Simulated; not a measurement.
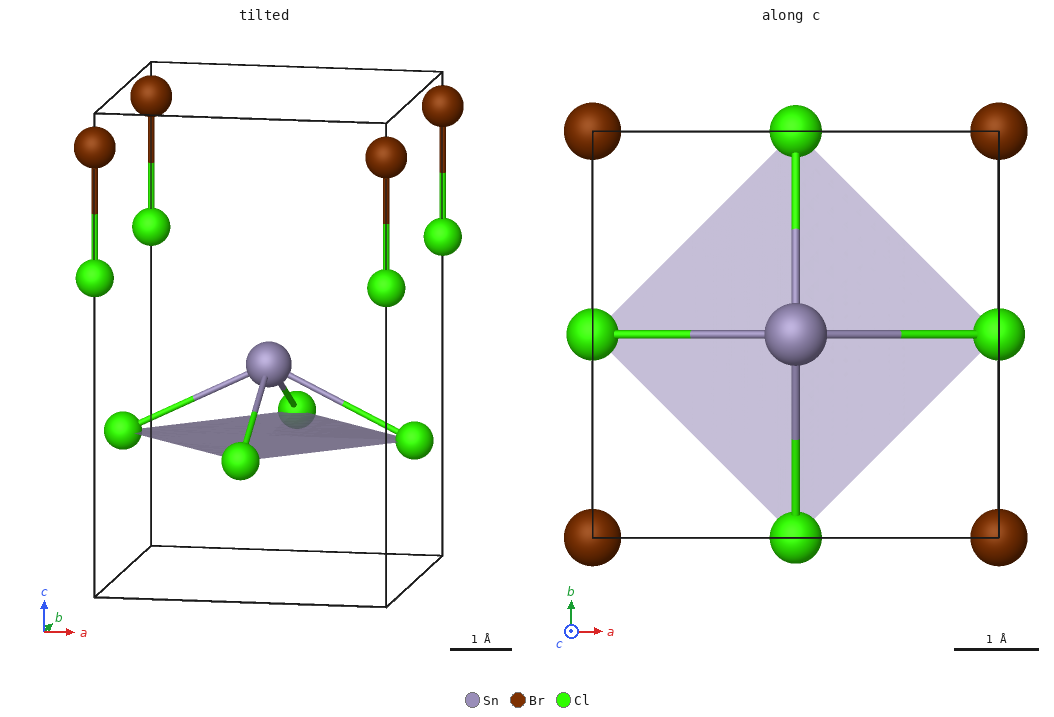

The image is a polyhedral drawing of a crystal, viewed slightly off an axis and along the c axis. The edges of the conventional unit cell are marked.

SnBrCl3, space group P4mm (No. 99), a = 4.876 Å, b = 4.876 Å, c = 8.071 Å, α = 90.00°, β = 90.00°, γ = 90.00°. Provenance: a structure type filled with these elements by a generator (whether the compound takes this form wasn't checked). Earlier steps of the study may have refined or changed the cell and positions. The program was used for an electronic-structure calculation on it.

This one geometry was computed with an electronic-structure code (DFT, plane waves, PAW) at three levels of theory: HSE06, r2SCAN and PBE.

> How does the band gap change with the level of theory?

PBE: a gap of 1.65 eV, indirect; r2SCAN: a gap of 1.90 eV, indirect; HSE06: a gap of 2.71 eV, indirect.

> Collect the results in a table.

| level | cutoff (eV) | k-mesh of the run's cell | gap (eV) | pressure (GPa) |
| --- | --- | --- | --- | --- |
| HSE06 | 420 | 4×4×2 | 2.71 | -0.8 |
| r2SCAN | 500 | 6×6×4 | 1.90 | -0.9 |
| PBE | 420 | 6×6×4 | 1.65 | 0.0 |

Gaps are taken on the k-mesh, the band path or extra points of each run.

Wall-clock times with 5 atoms in the input: PBE single point, 83 s; r2SCAN single point, 2 min; HSE06 single point, 8.3 min. They ran on one thread of Intel Xeon Platinum 8488C (Sapphire Rapids). The times give a sense of scale, and aren't a controlled comparison. The hosts were shared with other jobs. The program was a development build.
